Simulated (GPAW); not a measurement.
# Eigenchannels: one Pd atom in a K chain

The transmission of one Pd atom in a K chain is taken apart here into eigenchannels, independent ways through the junction (PBE in GPAW). They are numbered by size at each energy, so that one number can stand for different waves at different energies. The atoms stand where they were built, without relaxation. Both spins are treated alike.

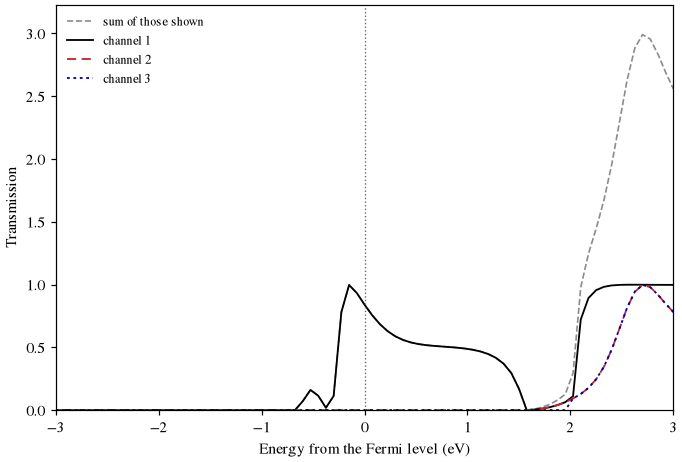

At the Fermi level channel 1, channel 2 and channel 3 pass 0.84, 0.00 and 0.00 of an electron wave for each spin; at low temperature practically all the current takes one of them. In this window channel 2 passes more than a tenth only from 2.10 eV on. The leads are straight, evenly spaced chains, which a free chain of such atoms needn't be.

Values given without a source come from calculations.

Measured cost: 91 s on 2 threads of Arm Neoverse V2, shared host (GPAW, transmission, PBE, LCAO, K10Pd, 11 atoms, k-mesh 1×1×2, basis szp(dzp), transverse mesh 1×1).
